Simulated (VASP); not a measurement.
## BaY2: electronic free energy of the static lattice less the lowest against volume, fitted and tested on a withheld row

System: BaY2, 1 Ba and 2 Y in the cell, space group P4/mmm. From the study “A VASP study of BaY2 (PBE): structure first, properties next”.

Method: PBE; plane waves and PAW (Ba_sv, Y_sv); invented cell (VASP 6.6.1). Settings shared by all rows: PAW datasets (Ba_sv, Y_sv), PAW release PBE 64, 4×4×6 k-mesh, ENCUT 400 eV, ISMEAR 1, SIGMA 0.2 eV. Spin-orbit coupling is left out, and with elements this heavy it would split and shift bands near the Fermi level. The k-sampling is coarse for a metal, so the Fermi level, pressures and the shape of the cell carry errors. All values are for a static lattice at zero temperature.

Each row is one run; the cell is scaled evenly and the fractional positions agree within 0.0002.

The table, with one value held back:

| volume (Å³/atom) | electronic free energy of the static lattice less the lowest (meV/atom) |
| --- | --- |
| 41.934 | 8.988 |
| 42.826 | 3.938 |
| 43.718 | 0.997 |
| 44.61 | 0.000 |
| 45.503 | 0.790 |
| 46.395 | 3.227 |
| 47.287 | ? |

Fit the rows given and predict the electronic free energy of the static lattice less the lowest at volume = 47.287 Å³/atom.

**Law.** Energy against volume follows the Birch–Murnaghan form, which is a polynomial in the Eulerian strain: third order, a cubic in t = (V/44.61)^(−2/3) − 1. In symbols, E = c0 + c1 t + c2 t² + c3 t³, with electronic free energy of the static lattice less the lowest in meV/atom.

**Fit.** Least squares on 6 rows gives c0 = -6.6789e-4, c1 = 5.99086, c2 = 5019.07 and c3 = -2152.15.

```
volume (Å³/atom)          t  computed      fit  computed − fit
          41.934   0.042103     8.988   8.9880          0.0000
          42.826   0.027582     3.938   3.9377          0.0003
          43.718   0.013556     0.997   0.9976         -0.0006
           44.61          0     0.000  -0.0007          0.0007
          45.503  -0.013127     0.790   0.7904         -0.0004
          46.395  -0.025817     3.227   3.2269          0.0001
```

The slope vanishes at t = -5.97e-4, so the minimum lies at V = 44.61 × (1 + t)^(−3/2) = 44.65 Å³/atom. There B = V d²E/dV² = (4/9)(1 + t)² (d²E/dt²) / V = 16 GPa.

Shape and fractional positions are held, so this modulus can lie above that of a cell free to relax.

**Prediction.** At volume = 47.287 Å³/atom, t = -0.038107, so the law predicts 7.1784 meV/atom. The computed value is 7.164 meV/atom, 0.0144 below the prediction. The row lies beyond the fitted rows, so this is an extrapolation. The miss is 35 times the rms residual of the fit, 0.0004.

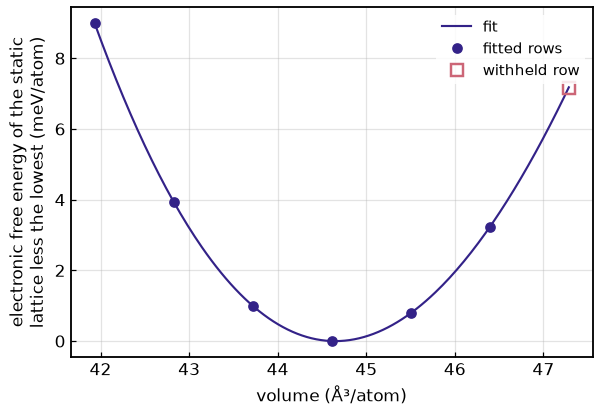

The rows, the fitted law and the withheld row.

Measured cost of this study's runs, whether or not they are used above (VASP, SCF, PBE, BaY2, 3 atoms, k-mesh 4×4×6, cutoff 400 eV): 6 runs, 55 to 65 s each, on 1 MPI rank of AMD EPYC 7R43 (Zen 3), shared host.

[Lines on the potential files, build, host, timing and source positions are cut from VASP's logs without a mark.]

[Logs are printed without paths, hosts, clocks, repeated set-up lines and the standing remarks that a program may print on its own settings, such as how far it seeks lower states.]

[Hosts, paths, dates, database ids (printed as entryN), source tags and the programs' standing remarks are cut or masked in the printed files.]

[A measured line is paired with the nearest computed mode of its activity, which favours agreement.]

[In band tables of VASP the shares of atoms and orbitals are scaled to a sum of 1 inside the atoms' spheres.]
